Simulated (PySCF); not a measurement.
# C3H5BClN: core binding energies at several levels of theory, part 2 of 4

PySCF 2.14.0. Atoms count from 0. Earlier steps stand in the parts before.

## Step 5: Core-electron binding energies: PBE0, X2C

Job settings and geometry (Å):

```
{"job": {"kind": "xps", "xc": "PBE0"}, "charge": 0, "multiplicity": 1}
C     -1.652359     1.276717    -1.102980
C     -1.061623     0.858123    -0.130187
C     -0.310285     0.323378     0.990897
B      0.863582    -0.655057     0.561778
N      1.148153    -0.930169    -0.764346
Cl     1.837852    -1.410318     1.846531
H     -2.196003     1.661269    -1.945627
H      0.126235     1.142828     1.589270
H     -0.978756    -0.217626     1.683686
H      1.889548    -1.549454    -1.062112
H      0.598148    -0.512491    -1.507056
```

Method: delta-SCF UKS PBE0, pcX-2 on the ionised atom, pcseg-1 elsewhere, spin-free X2C.

Output:

```text
ground state, core basis on atom 0 (C), 144 functions
  cycle   1  E = -658.02784663  |g| = 4.30e-01
  cycle   2  E = -658.03108336  |g| = 4.28e-01
  cycle   3  E = -658.07260975  |g| = 9.70e-02
  cycle   4  E = -658.07460809  |g| = 3.93e-02
  cycle   5  E = -658.07492689  |g| = 1.79e-02
  cycle   6  E = -658.07500278  |g| = 2.46e-03
  cycle   7  E = -658.07500296  |g| = 5.90e-04
  cycle   8  E = -658.07500493  |g| = 1.23e-04
  E(ground) = -658.07507511 Eh
hole in C 1s of atom 0
  cycle   1  E = -646.85628199  |g| = 1.51e+00
  cycle   2  E = -645.83922656  |g| = 1.92e+00
  cycle   3  E = -647.32275794  |g| = 4.21e-01
  cycle   4  E = -647.40196664  |g| = 1.95e-01
  cycle   5  E = -647.41955644  |g| = 7.19e-02
  cycle   6  E = -647.42215116  |g| = 1.87e-02
  cycle   7  E = -647.42237919  |g| = 6.51e-03
  cycle   8  E = -647.42246063  |g| = 4.50e-03
  cycle   9  E = -647.42251548  |g| = 3.18e-03
  cycle  10  E = -647.42253290  |g| = 1.22e-03
  cycle  11  E = -647.42253364  |g| = 3.46e-04
  E(ion) = -647.42262210 Eh   <S^2> = 0.7917   hole on atom = 1.000   binding energy = 289.868 eV
ground state, core basis on atom 1 (C), 144 functions
  cycle   1  E = -658.07600335  |g| = 6.15e-02
  cycle   2  E = -658.07558252  |g| = 4.67e-02
  cycle   3  E = -658.07563136  |g| = 4.43e-02
  cycle   4  E = -658.07612208  |g| = 2.12e-03
  cycle   5  E = -658.07612343  |g| = 1.98e-04
  E(ground) = -658.07621253 Eh
hole in C 1s of atom 1
  cycle   1  E = -646.84200374  |g| = 1.52e+00
  cycle   2  E = -646.06364473  |g| = 1.87e+00
  cycle   3  E = -647.20817177  |g| = 6.55e-01
  cycle   4  E = -647.35901447  |g| = 2.69e-01
  cycle   5  E = -647.39682259  |g| = 5.57e-02
  cycle   6  E = -647.39867650  |g| = 1.62e-02
  cycle   7  E = -647.39890943  |g| = 8.56e-03
  cycle   8  E = -647.39904300  |g| = 5.29e-03
  cycle   9  E = -647.39916296  |g| = 2.96e-03
  cycle  10  E = -647.39919293  |g| = 1.14e-03
  cycle  11  E = -647.39919452  |g| = 3.28e-04
  E(ion) = -647.39927830 Eh   <S^2> = 0.8089   hole on atom = 1.000   binding energy = 290.534 eV
ground state, core basis on atom 2 (C), 144 functions
  cycle   1  E = -658.07097480  |g| = 5.81e-02
  cycle   2  E = -658.07095424  |g| = 1.56e-02
  cycle   3  E = -658.07090161  |g| = 2.13e-02
  cycle   4  E = -658.07100447  |g| = 5.31e-03
  cycle   5  E = -658.07101049  |g| = 2.42e-04
  E(ground) = -658.07108660 Eh
hole in C 1s of atom 2
  cycle   1  E = -646.83209549  |g| = 1.52e+00
  cycle   2  E = -646.35205844  |g| = 1.66e+00
  cycle   3  E = -647.26242791  |g| = 5.02e-01
  cycle   4  E = -647.31979105  |g| = 3.63e-01
  cycle   5  E = -647.38543589  |g| = 4.58e-02
  cycle   6  E = -647.38631793  |g| = 1.77e-02
  cycle   7  E = -647.38646074  |g| = 4.85e-03
  cycle   8  E = -647.38647283  |g| = 1.57e-03
  cycle   9  E = -647.38647648  |g| = 8.37e-04
  cycle  10  E = -647.38647703  |g| = 3.60e-04
  E(ion) = -647.38653402 Eh   <S^2> = 0.7618   hole on atom = 1.000   binding energy = 290.741 eV
ground state, core basis on atom 3 (B), 144 functions
  cycle   1  E = -658.06898326  |g| = 4.94e-02
  cycle   2  E = -658.06895813  |g| = 2.52e-02
  cycle   3  E = -658.06905472  |g| = 1.67e-02
  cycle   4  E = -658.06911486  |g| = 7.13e-03
  cycle   5  E = -658.06912762  |g| = 5.75e-04
  cycle   6  E = -658.06912833  |g| = 9.18e-05
  E(ground) = -658.06919362 Eh
hole in B 1s of atom 3
  cycle   1  E = -650.42458752  |g| = 1.19e+00
  cycle   2  E = -648.41648043  |g| = 2.02e+00
  cycle   3  E = -650.67982165  |g| = 5.17e-01
  cycle   4  E = -650.81686218  |g| = 2.33e-01
  cycle   5  E = -650.82974341  |g| = 1.62e-01
  cycle   6  E = -650.84176490  |g| = 4.60e-02
  cycle   7  E = -650.84272740  |g| = 1.64e-02
  cycle   8  E = -650.84286686  |g| = 5.70e-03
  cycle   9  E = -650.84290149  |g| = 2.45e-03
  cycle  10  E = -650.84292044  |g| = 1.47e-03
  cycle  11  E = -650.84292915  |g| = 3.63e-04
  E(ion) = -650.84299888 Eh   <S^2> = 0.7806   hole on atom = 1.000   binding energy = 196.635 eV
ground state, core basis on atom 4 (N), 144 functions
  cycle   1  E = -658.08225608  |g| = 7.29e-02
  cycle   2  E = -658.08221286  |g| = 2.19e-02
  cycle   3  E = -658.08216879  |g| = 2.65e-02
  cycle   4  E = -658.08231455  |g| = 1.97e-03
  cycle   5  E = -658.08231481  |g| = 7.80e-04
  cycle   6  E = -658.08231532  |g| = 4.89e-05
  E(ground) = -658.08269002 Eh
hole in N 1s of atom 4
  cycle   1  E = -642.50586277  |g| = 1.87e+00
  cycle   2  E = -642.13109754  |g| = 1.87e+00
  cycle   3  E = -643.15782338  |g| = 3.08e-01
  cycle   4  E = -643.17828100  |g| = 1.93e-01
  cycle   5  E = -643.19683691  |g| = 6.46e-02
  cycle   6  E = -643.19874661  |g| = 2.03e-02
  cycle   7  E = -643.19896030  |g| = 3.21e-03
  cycle   8  E = -643.19896690  |g| = 1.27e-03
  cycle   9  E = -643.19896844  |g| = 3.79e-04
  E(ion) = -643.19934429 Eh   <S^2> = 0.7598   hole on atom = 1.000   binding energy = 404.996 eV
ground state, core basis on atom 5 (Cl), 155 functions
  cycle   1  E = -658.25664073  |g| = 3.24e-01
  cycle   2  E = -658.25666148  |g| = 4.19e-02
  cycle   3  E = -658.25647623  |g| = 4.54e-02
  cycle   4  E = -658.25691965  |g| = 1.01e-02
  cycle   5  E = -658.25693776  |g| = 4.51e-03
  cycle   6  E = -658.25694225  |g| = 7.32e-04
  cycle   7  E = -658.25694294  |g| = 9.51e-05
  E(ground) = -658.25689879 Eh
hole in Cl 1s of atom 5
  cycle   1  E = -553.18159736  |g| = 5.51e+00
  cycle   2  E = -553.81962762  |g| = 1.99e+00
  cycle   3  E = -554.28327775  |g| = 5.79e-01
  cycle   4  E = -554.38188201  |g| = 2.88e-01
  cycle   5  E = -554.41528596  |g| = 1.26e-01
  cycle   6  E = -554.42214284  |g| = 4.02e-02
  cycle   7  E = -554.42290280  |g| = 7.65e-03
  cycle   8  E = -554.42293042  |g| = 2.26e-03
  cycle   9  E = -554.42293280  |g| = 1.82e-04
  E(ion) = -554.42295124 Eh   <S^2> = 0.7512   hole on atom = 1.000   binding energy = 2825.466 eV
hole in Cl 2p of atom 5
  cycle   1  E = -650.23236298  |g| = 1.65e+00
  cycle   2  E = -650.37959728  |g| = 1.09e+00
  cycle   3  E = -650.66396185  |g| = 2.14e-01
  cycle   4  E = -650.67691036  |g| = 1.49e-01
  cycle   5  E = -650.68629392  |g| = 5.00e-02
  cycle   6  E = -650.68744316  |g| = 1.69e-02
  cycle   7  E = -650.68757595  |g| = 3.08e-03
  cycle   8  E = -650.68758095  |g| = 4.67e-04
  E(ion) = -650.68755795 Eh   <S^2> = 0.7522   hole on atom = 1.001   binding energy = 205.972 eV
  2p3/2 = 205.335 eV   2p1/2 = 206.981 eV
```

Run time: 50 s. Hardware: 1 thread of Arm Neoverse V1, shared host; peak memory 0.6 GiB.

Binding energies by hole, beside the orbital energy of the ground state; the difference holds orbital relaxation and, for a density functional, its self-interaction error:

| hole | stands for | environment | ΔSCF (eV; 2p as the shell's mean) | −ε (eV) | ⟨S²⟩ |
| --- | --- | --- | --- | --- | --- |
| C1s on C0 | C0 | terminal alkyne carbon | 289.87 | 278.3 | 0.792 |
| C1s on C1 | C1 | alkyne carbon | 290.53 | 278.7 | 0.809 |
| C1s on C2 | C2 | propargylic sp3 CH2 bonded to B | 290.74 | 278.8 | 0.762 |
| B1s on B3 | B3 | boron bonded to C, Cl, N | 196.63 | 185.9 | 0.781 |
| N1s on N4 | N4 | nitrogen bonded to B, 2 H | 405.00 | 392.0 | 0.760 |
| Cl1s on Cl5 | Cl5 | chlorine bonded to B | 2825.47 | 2776.8 | 0.751 |
| Cl2p on Cl5 | Cl5 | chlorine bonded to B | 205.88 | 197.2 | 0.752 |

With the spin-orbit splitting: Cl5 2p3/2 205.34, 2p1/2 206.98 eV. The table gives each 2p level as the mean over the whole 2p shell (two parts 2p3/2, one part 2p1/2), which differs a little from the single hole in the log.

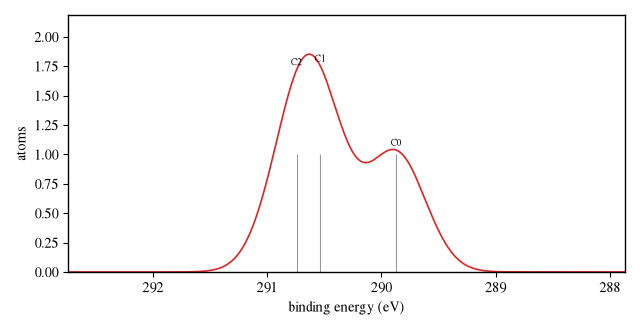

The C1s photoelectron lines, weighted by the number of atoms. Lines are broadened to a width of 0.60 eV (Gaussian).

## Step 6: Core-electron binding energies: PBE, X2C

Same as in step 5 but for these lines:

```diff
@@ -1,2 +1,2 @@
-{"job": {"kind": "xps", "xc": "PBE0"}, "charge": 0, "multiplicity": 1}
+{"job": {"kind": "xps", "xc": "PBE"}, "charge": 0, "multiplicity": 1}
 C     -1.652359     1.276717    -1.102980
```

Method: delta-SCF UKS PBE, pcX-2 on the ionised atom, pcseg-1 elsewhere, spin-free X2C.

Output:

```text
ground state, core basis on atom 0 (C), 144 functions
  cycle   1  E = -657.93967051  |g| = 5.70e-01
  cycle   2  E = -657.86578902  |g| = 7.90e-01
  cycle   3  E = -658.01586569  |g| = 1.68e-01
  cycle   4  E = -658.02280192  |g| = 4.49e-02
  cycle   5  E = -658.02295112  |g| = 3.87e-02
  cycle   6  E = -658.02331805  |g| = 6.78e-03
  cycle   7  E = -658.02332857  |g| = 1.48e-03
  cycle   8  E = -658.02332855  |g| = 2.55e-04
  E(ground) = -658.02342534 Eh
hole in C 1s of atom 0
  cycle   1  E = -646.82047193  |g| = 1.52e+00
  cycle   2  E = -640.95642007  |g| = 2.89e+00
  cycle   3  E = -646.63921364  |g| = 1.07e+00
  cycle   4  E = -647.04134012  |g| = 8.53e-01
  cycle   5  E = -647.33517352  |g| = 3.22e-01
  cycle   6  E = -647.38547124  |g| = 6.35e-02
  cycle   7  E = -647.38680549  |g| = 4.54e-02
  cycle   8  E = -647.38785920  |g| = 1.27e-02
  cycle   9  E = -647.38794522  |g| = 2.63e-03
  cycle  10  E = -647.38795173  |g| = 9.60e-04
  cycle  11  E = -647.38795207  |g| = 6.37e-04
  cycle  12  E = -647.38795298  |g| = 3.24e-04
  E(ion) = -647.38806354 Eh   <S^2> = 0.7761   hole on atom = 1.000   binding energy = 289.403 eV
ground state, core basis on atom 1 (C), 144 functions
  cycle   1  E = -658.02397370  |g| = 7.70e-02
  cycle   2  E = -658.02234126  |g| = 8.50e-02
  cycle   3  E = -658.02234409  |g| = 8.44e-02
  cycle   4  E = -658.02414916  |g| = 9.24e-03
  cycle   5  E = -658.02417389  |g| = 7.55e-04
  cycle   6  E = -658.02417392  |g| = 4.02e-04
  E(ground) = -658.02428999 Eh
hole in C 1s of atom 1
  cycle   1  E = -646.80676584  |g| = 1.53e+00
  cycle   2  E = -639.98711145  |g| = 3.01e+00
  cycle   3  E = -646.42634670  |g| = 1.10e+00
  cycle   4  E = -647.07144731  |g| = 8.04e-01
  cycle   5  E = -647.29644618  |g| = 3.64e-01
  cycle   6  E = -647.35473507  |g| = 1.29e-01
  cycle   7  E = -647.36418892  |g| = 3.28e-02
  cycle   8  E = -647.36478003  |g| = 1.12e-02
  cycle   9  E = -647.36484887  |g| = 5.74e-03
  cycle  10  E = -647.36486536  |g| = 2.78e-03
  cycle  11  E = -647.36487187  |g| = 1.21e-03
  cycle  12  E = -647.36487276  |g| = 7.44e-04
  cycle  13  E = -647.36487448  |g| = 1.52e-04
  E(ion) = -647.36498377 Eh   <S^2> = 0.7825   hole on atom = 1.000   binding energy = 290.054 eV
ground state, core basis on atom 2 (C), 144 functions
  cycle   1  E = -658.01914527  |g| = 7.24e-02
  cycle   2  E = -658.01905941  |g| = 2.34e-02
  cycle   3  E = -658.01873383  |g| = 4.27e-02
  cycle   4  E = -658.01913991  |g| = 1.43e-02
  cycle   5  E = -658.01919086  |g| = 1.21e-03
  cycle   6  E = -658.01919192  |g| = 2.74e-04
  E(ground) = -658.01929650 Eh
hole in C 1s of atom 2
  cycle   1  E = -646.79379279  |g| = 1.53e+00
  cycle   2  E = -645.53289395  |g| = 2.16e+00
  cycle   3  E = -647.00640036  |g| = 8.11e-01
  cycle   4  E = -647.14443502  |g| = 6.23e-01
  cycle   5  E = -647.34289058  |g| = 1.23e-01
  cycle   6  E = -647.34857563  |g| = 6.33e-02
  cycle   7  E = -647.35038093  |g| = 1.79e-02
  cycle   8  E = -647.35054323  |g| = 4.34e-03
  cycle   9  E = -647.35055291  |g| = 1.84e-03
  cycle  10  E = -647.35055480  |g| = 3.12e-04
  E(ion) = -647.35063474 Eh   <S^2> = 0.7597   hole on atom = 1.000   binding energy = 290.309 eV
ground state, core basis on atom 3 (B), 144 functions
  cycle   1  E = -658.01713778  |g| = 5.97e-02
  cycle   2  E = -658.01692427  |g| = 3.64e-02
  cycle   3  E = -658.01703935  |g| = 3.05e-02
  cycle   4  E = -658.01723809  |g| = 1.42e-02
  cycle   5  E = -658.01729118  |g| = 1.84e-03
  cycle   6  E = -658.01729185  |g| = 3.40e-04
  E(ground) = -658.01735740 Eh
hole in B 1s of atom 3
  cycle   1  E = -650.38836426  |g| = 1.19e+00
  cycle   2  E = -647.44979897  |g| = 2.42e+00
  cycle   3  E = -650.58509320  |g| = 6.10e-01
  cycle   4  E = -650.69712584  |g| = 4.80e-01
  cycle   5  E = -650.77018503  |g| = 2.83e-01
  cycle   6  E = -650.80761964  |g| = 9.73e-02
  cycle   7  E = -650.81142360  |g| = 4.25e-02
  cycle   8  E = -650.81232130  |g| = 9.87e-03
  cycle   9  E = -650.81237744  |g| = 2.58e-03
  cycle  10  E = -650.81238321  |g| = 9.82e-04
  cycle  11  E = -650.81238345  |g| = 5.25e-04
  cycle  12  E = -650.81238383  |g| = 2.30e-04
  E(ion) = -650.81245341 Eh   <S^2> = 0.7750   hole on atom = 1.000   binding energy = 196.055 eV
ground state, core basis on atom 4 (N), 144 functions
  cycle   1  E = -658.03059850  |g| = 9.15e-02
  cycle   2  E = -658.03031343  |g| = 4.15e-02
  cycle   3  E = -658.02985384  |g| = 6.17e-02
  cycle   4  E = -658.03068058  |g| = 7.67e-03
  cycle   5  E = -658.03069473  |g| = 2.37e-03
  cycle   6  E = -658.03069737  |g| = 3.07e-04
  E(ground) = -658.03115751 Eh
hole in N 1s of atom 4
  cycle   1  E = -642.46576673  |g| = 1.88e+00
  cycle   2  E = -637.82555855  |g| = 3.19e+00
  cycle   3  E = -642.76395822  |g| = 7.63e-01
  cycle   4  E = -643.01955347  |g| = 4.86e-01
  cycle   5  E = -643.07599250  |g| = 3.95e-01
  cycle   6  E = -643.15189957  |g| = 1.31e-01
  cycle   7  E = -643.16000538  |g| = 3.26e-02
  cycle   8  E = -643.16052975  |g| = 1.11e-02
  cycle   9  E = -643.16059971  |g| = 2.63e-03
  cycle  10  E = -643.16060435  |g| = 7.59e-04
  cycle  11  E = -643.16060435  |g| = 2.44e-04
  E(ion) = -643.16105662 Eh   <S^2> = 0.7580   hole on atom = 1.000   binding energy = 404.636 eV
ground state, core basis on atom 5 (Cl), 155 functions
  cycle   1  E = -658.20637449  |g| = 4.13e-01
  cycle   2  E = -658.20613913  |g| = 6.33e-02
  cycle   3  E = -658.20460587  |g| = 9.49e-02
  cycle   4  E = -658.20658643  |g| = 3.12e-02
  cycle   5  E = -658.20676538  |g| = 1.51e-02
  cycle   6  E = -658.20682193  |g| = 3.16e-03
  cycle   7  E = -658.20682326  |g| = 5.42e-04
  cycle   8  E = -658.20682383  |g| = 1.22e-04
  E(ground) = -658.20679648 Eh
hole in Cl 1s of atom 5
  cycle   1  E = -553.17630982  |g| = 5.56e+00
  cycle   2  E = -551.47896196  |g| = 2.80e+00
  cycle   3  E = -534.37300028  |g| = 3.59e+00
  cycle   4  E = -554.34831964  |g| = 3.52e-01
  cycle   5  E = -554.23256613  |g| = 6.16e-01
  cycle   6  E = -554.41377623  |g| = 1.67e-01
  cycle   7  E = -554.42254355  |g| = 9.72e-02
  cycle   8  E = -554.42716737  |g| = 3.07e-02
  cycle   9  E = -554.42760785  |g| = 5.33e-03
  cycle  10  E = -554.42762084  |g| = 1.36e-03
  cycle  11  E = -554.42762088  |g| = 4.73e-04
  E(ion) = -554.42767694 Eh   <S^2> = 0.7509   hole on atom = 1.000   binding energy = 2823.974 eV
hole in Cl 2p of atom 5
  cycle   1  E = -650.19476942  |g| = 1.67e+00
  cycle   2  E = -648.15190753  |g| = 1.99e+00
  cycle   3  E = -649.90646600  |g| = 1.09e+00
  cycle   4  E = -650.58831827  |g| = 3.38e-01
  cycle   5  E = -650.54388388  |g| = 4.52e-01
  cycle   6  E = -650.64458413  |g| = 1.37e-01
  cycle   7  E = -650.65312808  |g| = 3.71e-02
  cycle   8  E = -650.65362837  |g| = 1.90e-02
  cycle   9  E = -650.65379440  |g| = 5.53e-03
  cycle  10  E = -650.65380870  |g| = 6.17e-04
  cycle  11  E = -650.65380987  |g| = 1.62e-04
  E(ion) = -650.65381135 Eh   <S^2> = 0.7513   hole on atom = 1.001   binding energy = 205.527 eV
  2p3/2 = 204.865 eV   2p1/2 = 206.525 eV
```

Run time: 28 s. Hardware: 1 thread of Arm Neoverse V1, shared host; peak memory 0.52 GiB.

Binding energies by hole, beside the orbital energy of the ground state; the difference holds orbital relaxation and, for a density functional, its self-interaction error:

| hole | stands for | environment | ΔSCF (eV; 2p as the shell's mean) | −ε (eV) | ⟨S²⟩ |
| --- | --- | --- | --- | --- | --- |
| C1s on C0 | C0 | terminal alkyne carbon | 289.40 | 268.9 | 0.776 |
| C1s on C1 | C1 | alkyne carbon | 290.05 | 269.3 | 0.782 |
| C1s on C2 | C2 | propargylic sp3 CH2 bonded to B | 290.31 | 269.6 | 0.760 |
| B1s on B3 | B3 | boron bonded to C, Cl, N | 196.06 | 178.2 | 0.775 |
| N1s on N4 | N4 | nitrogen bonded to B, 2 H | 404.64 | 381.1 | 0.758 |
| Cl1s on Cl5 | Cl5 | chlorine bonded to B | 2823.97 | 2748.1 | 0.751 |
| Cl2p on Cl5 | Cl5 | chlorine bonded to B | 205.42 | 189.9 | 0.751 |

With the spin-orbit splitting: Cl5 2p3/2 204.86, 2p1/2 206.52 eV. The table gives each 2p level as the mean over the whole 2p shell (two parts 2p3/2, one part 2p1/2), which differs a little from the single hole in the log.

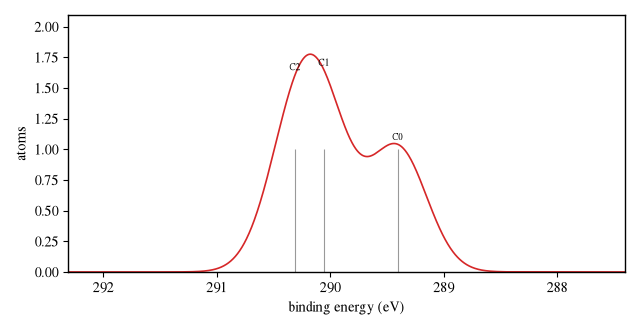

The C1s photoelectron lines, weighted by the number of atoms. Lines are broadened to a width of 0.60 eV (Gaussian).

(Continued in part 3 of 4.)
